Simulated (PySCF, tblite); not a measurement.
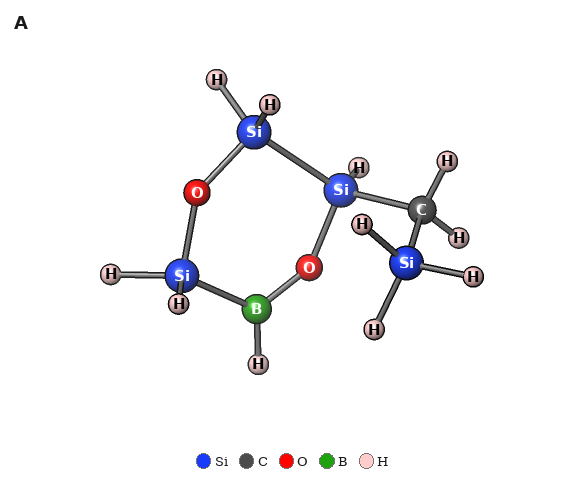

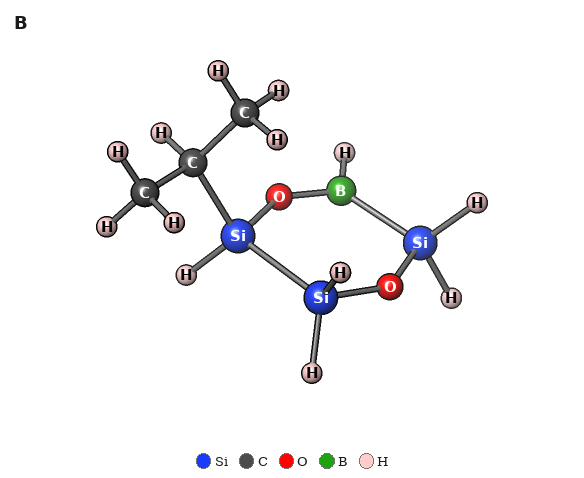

Two related species, optimised with GFN2-xTB; properties computed with PySCF 2.14.0. Both: charge 0, singlet.

What are A and B?

A is CH11BO2Si4 ([SiH3]C[Si@H]1OB[SiH2]O[SiH2]1), B is C3H13BO2Si3 (CC(C)[Si@H]1OB[SiH2]O[SiH2]1).

Compare them. With PBE0/pcSseg-1: dipole moment (D), HOMO–LUMO gap (eV), HOMO energy (Kohn–Sham orbital) (eV), shielding of B (ppm), Hirshfeld charge of B (e), IAO charge of B (e). With GFN2-xTB: mean B–H length (Å), mean B–O length (Å), mean B–Si length (Å).

```csv
quantity,A,B
dipole moment (D),2.16,2.09
HOMO–LUMO gap (eV),5.74,5.72
HOMO energy (Kohn–Sham orbital) (eV),−7.02,−6.97
shielding of B (ppm),37.9,37.7
Hirshfeld charge of B (e),0.11,0.11
IAO charge of B (e),0.00,−0.01
mean B–H length (Å),1.185,1.185
mean B–O length (Å),1.325,1.326
mean B–Si length (Å),1.976,1.977
```

Each is one conformer, and GFN2-xTB frequency runs at these geometries show minima.

The geometry is semi-empirical. Around B, Si such bond lengths and angles can be off by a tenth of an ångström or more and by several degrees, and values that hang on the shape move with them.

Wall times with 19 to 22 atoms in the input: PBE0/pcSseg-1 NMR shielding in PySCF (2 runs), 1.7 to 2 min each. They ran on one thread of Arm Neoverse N1. The hosts were shared with other jobs.
